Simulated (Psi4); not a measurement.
**UMP2/aug-pcseg-2 (density fitting, density fitting for correlation) run of C3H2N (SMILES C#CC=[N])**

What is the vertical electron affinity of C3H2N at UMP2/aug-pcseg-2 (density fitting, density fitting for correlation)? 

The results are computed with Psi4 1.11.

1 further run of the same task is left out (set aside as unsound or not needed).

## Step 1: Starting point

C3H2N: 6 atoms, total charge 0, spin state doublet. SMILES: `C#CC=[N]`. Geometry: relaxed at GFN2-xTB.

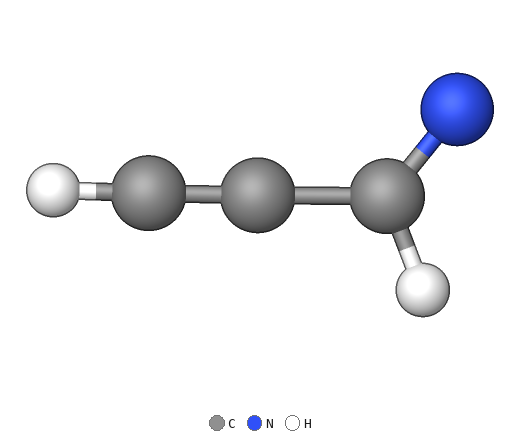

The structure, seen from a chosen angle (carbon grey, nitrogen blue, hydrogen white).

## Step 2: A single-point energy at UMP2/aug-pcseg-2 (density fitting, density fitting for correlation)

input.in reads:

```
memory 1600 MB

molecule {
  0 2
  C      1.96072314    -1.05004522    -1.85053320
  C      0.41502165    -0.22449946    -0.41162014
  C     -1.40669323     0.72253678     1.32706017
  N     -2.76546301    -0.46092310     2.78301856
  H      3.30036888    -1.79408709    -3.11064038
  H     -1.50393854     2.80703698     1.26269610
  units au
}

set {
  reference uhf
  freeze_core true
  mp2_type df
}

energy_value, wavefunction = energy('mp2/aug-pcseg-2', return_wfn=True)
print_variables()
```

Run with:

```
$ psi4 -n 1 input.in input.out
```

input.out, shortened:

```text
[...]
  Running in c1 symmetry.
[...]
  Nuclear repulsion =   83.731757524852412
[...]
  Multiplicity = 2
[...]
  Nalpha       = 14
  Nbeta        = 13
[...]
    Number of basis functions: 230
[...]
   @DF-UHF iter   1:  -169.04697957149972   -1.19623e+00   1.64563e-03 ADIIS/DIIS
[...]
   @DF-UHF iter  26:  -169.15726342579302   -1.45519e-11   4.92617e-09 DIIS
[...]
   @S^2 Observed:                1.124510366E+00
[...]
    Orbital Energies [Eh]
    ---------------------
    Alpha Occupied:
       1A    -15.616744     2A    -11.289941     3A    -11.264744
       4A    -11.245247     5A     -1.290211     6A     -1.067332
       7A     -0.885795     8A     -0.747663     9A     -0.712213
      10A     -0.616385    11A     -0.558895    12A     -0.480712
      13A     -0.428956    14A     -0.428005
    Alpha Virtual:
      15A      0.021699    16A      0.028072    17A      0.046957
      18A      0.047982    19A      0.058101    20A      0.062578
      21A      0.065117    22A      0.079380    23A      0.093244
      24A      0.093860    25A      0.099091    26A      0.104064
[...]
  @DF-UHF Final Energy:  -169.15726342579302
   => Energetics <=
    Nuclear Repulsion Energy =             83.7317575248524122
    One-Electron Energy =                -393.3439252259313434
    Two-Electron Energy =                 140.4549042752859123
    Total Energy =                       -169.1572634257930190
  UHF NO Occupations:
  HONO-2 :   12  A 1.9723112
  HONO-1 :   13  A 1.8602562
[...]
 Multipole Moments:
 ------------------------------------------------------------------------------------
     Multipole            Electronic (a.u.)      Nuclear  (a.u.)        Total (a.u.)
 ------------------------------------------------------------------------------------
 L = 1.  Multiply by 2.5417464519 to convert [e a0] to [Debye]
 Dipole X            :         -0.7574642            1.3769782            0.6195140
 Dipole Y            :         -0.3318847            0.7328428            0.4009582
 Dipole Z            :          0.7682616           -1.4140138           -0.6457523
 Magnitude           :                                                    0.9805921
[...]
```

Run time: 7.5 s. Hardware: 1 thread of Intel Xeon Platinum 8488C (Sapphire Rapids), shared host; peak memory 0.4 GiB.

## Step 3: The singlet anion at the same level

job.py reads:

```python
import psi4

psi4.set_memory('1600 MB')
psi4.set_num_threads(1)
psi4.core.set_output_file('output.dat', False)

geom = psi4.geometry("""
-1 1
C      1.037570    -0.555660    -0.979260
C      0.219620    -0.118800    -0.217820
C     -0.744390     0.382350     0.702250
N     -1.463420    -0.243910     1.472710
H      1.746480    -0.949390    -1.646080
H     -0.795850     1.485420     0.668190
""")

psi4.set_options({
    'reference': 'uhf',
    'freeze_core': True,
    'mp2_type': 'df',
})

e_tot = psi4.energy("mp2/aug-pcseg-2", molecule=geom)
print('E =', round(e_tot, 9))
```

Run with:

```
$ python job.py
```

output.dat, shortened:

```text
[...]
  Running in c1 symmetry.
[...]
  Nuclear repulsion =   83.731757509913436
[...]
  Multiplicity = 1
[...]
  Nalpha       = 14
  Nbeta        = 14
[...]
    Number of basis functions: 230
[...]
   @DF-UHF iter   1:  -168.92280657176261   -1.07206e+00   2.64518e-03 DIIS/ADIIS
[...]
   @DF-UHF iter  15:  -169.13408986633553   -1.91847e-11   4.31005e-09 DIIS
[...]
   @S^2 Observed:               -2.273736754E-13
[...]
    Orbital Energies [Eh]
    ---------------------
    Alpha Occupied:
       1A    -15.269092     2A    -11.057985     3A    -11.040106
       4A    -11.028733     5A     -0.945001     6A     -0.847983
       7A     -0.642296     8A     -0.541136     9A     -0.432141
      10A     -0.288268    11A     -0.281086    12A     -0.218318
      13A     -0.158293    14A     -0.088989
    Alpha Virtual:
      15A      0.104409    16A      0.124656    17A      0.145795
      18A      0.146505    19A      0.157703    20A      0.169470
      21A      0.175649    22A      0.178312    23A      0.194426
      24A      0.203595    25A      0.210813    26A      0.219871
[...]
  @DF-UHF Final Energy:  -169.13408986633553
   => Energetics <=
    Nuclear Repulsion Energy =             83.7317575099134359
    One-Electron Energy =                -400.0528422939941038
    Two-Electron Energy =                 147.1869949177451247
    Total Energy =                       -169.1340898663355290
  UHF NO Occupations:
  HONO-2 :   12  A 2.0000000
  HONO-1 :   13  A 2.0000000
[...]
 Multipole Moments:
 ------------------------------------------------------------------------------------
     Multipole            Electronic (a.u.)      Nuclear  (a.u.)        Total (a.u.)
 ------------------------------------------------------------------------------------
 L = 1.  Multiply by 2.5417464519 to convert [e a0] to [Debye]
 Dipole X            :          0.1035909            1.3769782            1.4805690
 Dipole Y            :         -0.5297137            0.7328428            0.2031292
 Dipole Z            :         -0.0741013           -1.4140138           -1.4881151
 Magnitude           :                                                    2.1089886
[...]
```

The script printed:

```text
E = -169.795811401
```

Run time: 7.2 s. Hardware: 1 thread of Intel Xeon Platinum 8488C (Sapphire Rapids), shared host; peak memory 0.4 GiB.

## Step 4: What came out

At UMP2/aug-pcseg-2 (density fitting, density fitting for correlation), 4 core orbitals frozen:

| quantity | value |
| --- | --- |
| doublet C3H2N: total energy | -169.73488 Eh |
| doublet C3H2N: HOMO energy (Hartree–Fock orbitals) (highest over α and β) | -11.06 eV |
| doublet C3H2N: LUMO energy (Hartree–Fock orbitals) (lowest over α and β) | 0.58 eV |
| doublet C3H2N: correlation energy (4 core orbitals frozen) | -577.6 mEh |
| doublet C3H2N: ⟨S²⟩ of the reference determinant | 1.125 |
| singlet anion: total energy | -169.79581 Eh |
| singlet anion: HOMO energy (Hartree–Fock orbitals) | -2.42 eV |
| singlet anion: LUMO energy (Hartree–Fock orbitals) | 2.84 eV |
| singlet anion: HOMO–LUMO gap (to an unbound level, set by the basis) | 5.26 eV |
| singlet anion: correlation energy (4 core orbitals frozen) | -661.7 mEh |
| vertical electron affinity (to the singlet anion) | 1.658 eV |

At fixed nuclei the extra electron is bound by 1.66 eV (38 kcal/mol). ⟨S²⟩ (doublet C3H2N) is 1.12 where a pure doublet has 0.75: the reference is spin-contaminated.
